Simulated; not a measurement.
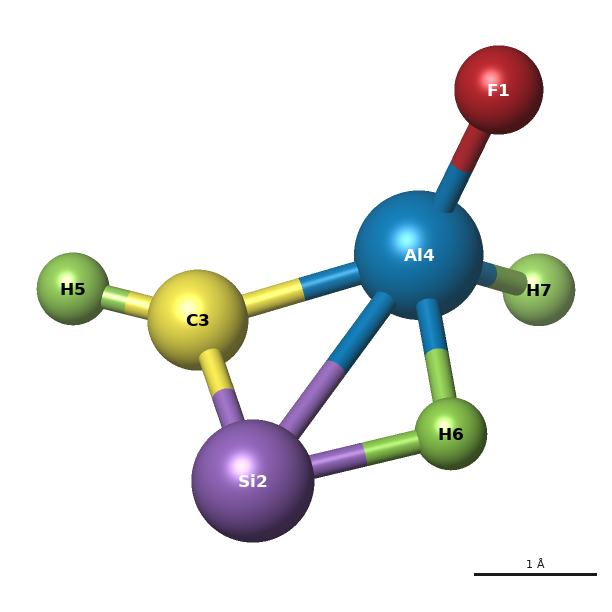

The view is orthographic, and the bar gives the scale. State: charge −1, singlet. Computed geometry: PBE-D4/def2-SVPD optimisation. No frequency run is at hand to confirm it as a minimum.

Write Cartesian coordinates in Å in the frame of the picture: x to the right, y up, z towards the viewer, origin at the mean of the atomic positions.

```xyz
7
CH3AlFSi
F    1.25   1.80   0.58
Si  -0.78  -1.43   0.98
C   -1.23  -0.10  -0.12
Al   0.59   0.44  -0.29
H   -2.26   0.16  -0.41
H    0.86  -1.04   0.80
H    1.58   0.15  -1.54
```

The calculation behind this (7 atoms in its input) took 82 s of wall time on 2 threads of Arm Neoverse V2. The host was shared, and the program was a development build.
